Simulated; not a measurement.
## SiClF2: geometry relaxation

- system: SiClF2, multiplicity 2
- method: B3LYP/def2-SVP, UKS

Figures and captions count atoms from 1; the log counts them from 0 in places.

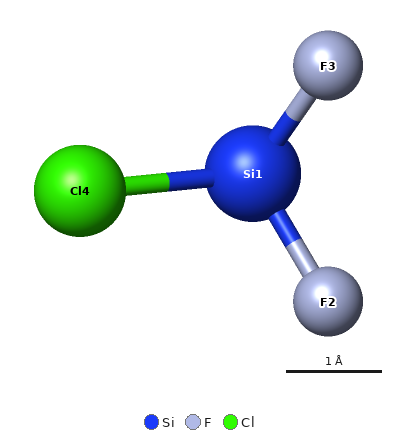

Fig. 1: The starting structure (ball-and-stick view, seen at a tilt; atoms are numbered from 1 in the order of the input).

**Input file**
```yaml
crystal:
  periodic: [false, false, false]
  atoms:
    - {symbol: Si, position_ang: [0.690600, 0.151400, -0.439200]}
    - {symbol: F, position_ang: [1.987000, -0.472300, 0.219100]}
    - {symbol: F, position_ang: [0.616200, -0.415600, -1.914200]}
    - {symbol: Cl, position_ang: [0.963100, 2.158500, -0.560900]}
basis:
  gaussian:
    orbitals: def2-SVP
magnetization:
  spin_polarized: true
  initial_magnetization: 1
hamiltonian:
  xc: {name: B3LYP}
relax: {}
```

Run as:
```bash
dft run molecule.yaml --threads 1 --pin off --max-ram 3480MiB --events-out events.jsonl --progress --plain --runs-dir runs
```

**Output**
```
The last accepted step is kept in runs//last_step.txt (removed where the run ends without a failure and the disk answers)
Functional definition: B3LYP
  name "B3LYP"
  parameter a0 = 0.2
  parameter ax = 0.72
  parameter ac = 0.81
  exchange = (1 - a0 - ax)*slater_x + ax*b88_x + a0*exact_x
  correlation = (1 - ac)*vwn_rpa_c + ac*lyp_c
622 factors; integrals over basis functions are off by at most 2.9e-4 eV
mean field evaluation 1: about -25824.0366 eV, gradient 3.0e1 eV
mean field evaluation 2: about -25818.8837 eV, gradient 5.1e1 eV
mean field evaluation 4: about -25826.9313 eV, gradient 1.1e0 eV
mean field evaluation 8: about -25826.9434 eV, gradient 1.3e-2 eV
mean field -25826.94338758 eV, -949.1226633625 hartree, gradient 5.8e-5 eV, S^2 0.751245; 0 other end points of the search recorded, 0 dependent functions left out
the calculation of the forces begins
reference -25826.94356771 eV, -949.1226699821 hartree; 25, 24 occupied and 39, 40 virtual orbitals, 622 factors
relax step   1: F+E_penalty+E_count = -25826.94338758 eV  Δ(F+E_penalty+E_count) = +0.000e0 eV  max|allowed force component| = 1.271e0 eV/Å  Δτ_max = 0.0000 Å  (26 SCF iters, accepted)
these checks for a lower state are left out or cut short: starts, cluster_reference, orbital_swaps, neighbouring_geometries, increment
622 factors; integrals over basis functions are off by at most 2.8e-4 eV
mean field evaluation 16: about -25826.9519 eV, gradient 2.8e0 eV
mean field -25826.99244348 eV, -949.1244661336 hartree, gradient 6.0e-5 eV, S^2 0.751388; 0 other end points of the search recorded, 0 dependent functions left out
the calculation of the forces begins
reference -25826.99262415 eV, -949.1244727732 hartree; 25, 24 occupied and 39, 40 virtual orbitals, 622 factors
relax step   2: F+E_penalty+E_count = -25826.99244348 eV  Δ(F+E_penalty+E_count) = -4.906e-2 eV  max|allowed force component| = 6.793e-1 eV/Å  Δτ_max = 0.0604 Å  (27 SCF iters, accepted)
these checks for a lower state are left out or cut short: starts, cluster_reference, orbital_swaps, neighbouring_geometries, increment
622 factors; integrals over basis functions are off by at most 3.0e-4 eV
mean field -25827.00801401 eV, -949.1250383400 hartree, gradient 6.5e-5 eV, S^2 0.751435; 0 other end points of the search recorded, 0 dependent functions left out
the calculation of the forces begins
reference -25827.00819415 eV, -949.1250449602 hartree; 25, 24 occupied and 39, 40 virtual orbitals, 622 factors
relax step   3: F+E_penalty+E_count = -25827.00801401 eV  Δ(F+E_penalty+E_count) = -1.557e-2 eV  max|allowed force component| = 2.671e-1 eV/Å  Δτ_max = 0.0236 Å  (26 SCF iters, accepted)
these checks for a lower state are left out or cut short: starts, cluster_reference, orbital_swaps, neighbouring_geometries, increment
622 factors; integrals over basis functions are off by at most 3.0e-4 eV
mean field -25827.00934971 eV, -949.1250874260 hartree, gradient 1.5e-5 eV, S^2 0.751429; 0 other end points of the search recorded, 0 dependent functions left out
the calculation of the forces begins
reference -25827.00952977 eV, -949.1250940431 hartree; 25, 24 occupied and 39, 40 virtual orbitals, 622 factors
relax step   4: F+E_penalty+E_count = -25827.00934971 eV  Δ(F+E_penalty+E_count) = -1.336e-3 eV  max|allowed force component| = 6.649e-2 eV/Å  Δτ_max = 0.0044 Å  (26 SCF iters, accepted)
these checks for a lower state are left out or cut short: starts, cluster_reference, orbital_swaps, neighbouring_geometries, increment
622 factors; integrals over basis functions are off by at most 3.0e-4 eV
mean field evaluation 32: about -25827.0024 eV, gradient 9.1e-2 eV
mean field -25827.00943260 eV, -949.1250904722 hartree, gradient 8.4e-5 eV, S^2 0.751422; 0 other end points of the search recorded, 0 dependent functions left out
the calculation of the forces begins
reference -25827.00961263 eV, -949.1250970881 hartree; 25, 24 occupied and 39, 40 virtual orbitals, 622 factors
relax step   5: F+E_penalty+E_count = -25827.00943260 eV  Δ(F+E_penalty+E_count) = -8.289e-5 eV  max|allowed force component| = 5.857e-3 eV/Å  Δτ_max = 0.0015 Å  (22 SCF iters, accepted)
```

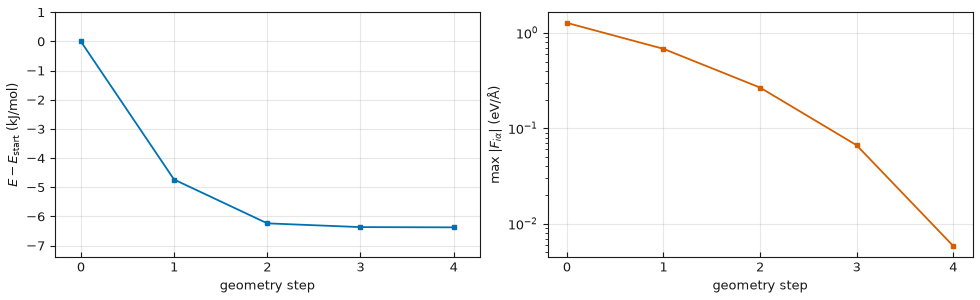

Fig. 2: Progress of the relaxation, step by step (the first geometry is step 0 here and step 1 in the log).

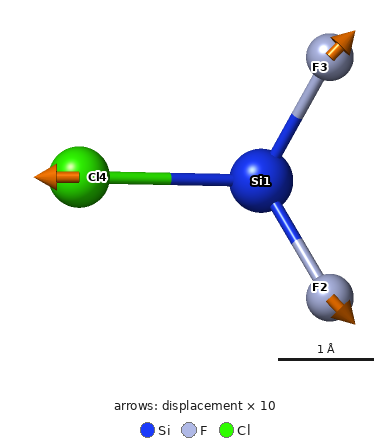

Fig. 3: The starting structure with the displacements as orange arrows, magnified 10 times (ball-and-stick view, seen on its broad side). The two geometries are laid on each other by the best rigid fit. The energy falls by 6.37 kJ/mol in 4 geometry steps. Largest force component: 1.3 eV/Å at the start, 0.0059 eV/Å at the end. The largest move after the best rigid fit is that of Cl4, 0.048 Å. By element the largest moves are Cl 0.048 Å, F 0.039 Å, Si 0.008 Å. Distances before and after: Si1–Cl4 2.029 → 2.067 Å, Si1–F2 1.582 → 1.618 Å. (Atoms are counted from 1 in the order of the input.)

```
622 factors; integrals over basis functions are off by at most 3.0e-4 eV
mean field -25827.00943260 eV, -949.1250904722 hartree, gradient 8.4e-5 eV, S^2 0.751422; 1 other end points of the search recorded, 0 dependent functions left out
the calculation of the forces begins
reference -25827.00961263 eV, -949.1250970881 hartree; 25, 24 occupied and 39, 40 virtual orbitals, 622 factors
Total energy: -25827.00961263 eV, -949.1250970881 hartree
Atom 0 at     0.694016     0.158158    -0.441164 Å, force    -0.002045     0.005857     0.001457 eV/Å
Atom 1 at     2.004968    -0.499755     0.240648 Å, force    -0.000583    -0.001014    -0.003599 eV/Å
Atom 2 at     0.603416    -0.441794    -1.940551 Å, force     0.003008    -0.001145     0.002003 eV/Å
Atom 3 at     0.954500     2.205391    -0.554133 Å, force    -0.000380    -0.003697     0.000139 eV/Å
Dipole moment:    -0.214260     0.021041     0.138233 e Å
```

**Trajectory as extended XYZ (Å, eV, eV/Å), 5 frames, from step=1 to step=5**
```
4
Properties=species:S:1:pos:R:3:forces:R:3 step=1 energy=-25826.94339
Si    0.6906    0.1514   -0.4392   -0.9491   0.3947   0.6248
F     1.9870   -0.4723    0.2191    1.0761  -0.6238   0.6375
F     0.6162   -0.4156   -1.9142   -0.1473  -0.5748  -1.2705
Cl    0.9631    2.1585   -0.5609    0.0203   0.8039   0.0082
4
Properties=species:S:1:pos:R:3:forces:R:3 step=2 energy=-25826.99244
Si    0.7110    0.1611   -0.4520   -0.6760   0.5055   0.4503
F     1.9915   -0.5064    0.2322    0.6122  -0.2278   0.2695
F     0.6053   -0.4490   -1.9250    0.0039  -0.2037  -0.6793
Cl    0.9491    2.2163   -0.5504    0.0600  -0.0740  -0.0405
4
Properties=species:S:1:pos:R:3:forces:R:3 step=3 energy=-25827.00801
Si    0.6924    0.1528   -0.4403   -0.0799   0.2671   0.0591
F     2.0030   -0.4978    0.2373    0.1278  -0.0802   0.0784
F     0.6057   -0.4400   -1.9373   -0.0201  -0.0743  -0.1524
Cl    0.9558    2.2071   -0.5549   -0.0278  -0.1126   0.0148
4
Properties=species:S:1:pos:R:3:forces:R:3 step=4 energy=-25827.00935
Si    0.6938    0.1569   -0.4410   -0.0063   0.0665   0.0060
F     2.0048   -0.4999    0.2403    0.0132  -0.0096   0.0052
F     0.6037   -0.4419   -1.9403    0.0006  -0.0091  -0.0146
Cl    0.9546    2.2069   -0.5542   -0.0074  -0.0477   0.0035
4
Properties=species:S:1:pos:R:3:forces:R:3 step=5 energy=-25827.00943
Si    0.6940    0.1582   -0.4412   -0.0020   0.0059   0.0015
F     2.0050   -0.4998    0.2406   -0.0006  -0.0010  -0.0036
F     0.6034   -0.4418   -1.9406    0.0030  -0.0011   0.0020
Cl    0.9545    2.2054   -0.5541   -0.0004  -0.0037   0.0001
```

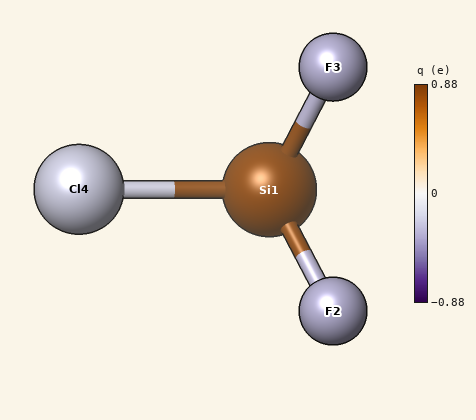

Fig. 4: Mulliken charges, as the colour of each atom (ball-and-stick view, seen on its broad side; atoms are numbered from 1 in the order of the input). By element: Si +0.84, F −0.31 and Cl −0.21 e.

**Key numbers**

```json
{"quantity": "outcome", "value": "converged"}
{"quantity": "total energy", "value": "−949.125097 hartree"}
{"quantity": "basis functions", "value": "64"}
{"quantity": "largest force", "value": "0.006 eV/Å"}
{"quantity": "⟨S²⟩", "value": "0.751"}
{"quantity": "SCF solution under orbital rotations", "value": "stable"}
{"quantity": "dipole moment", "value": "1.23 D"}
{"quantity": "hardware", "value": "1 thread of Arm Neoverse V2, 24 GiB of memory available, shared host"}
{"quantity": "wall time", "value": "13 s"}
{"quantity": "peak memory", "value": "0.16 GiB"}
```
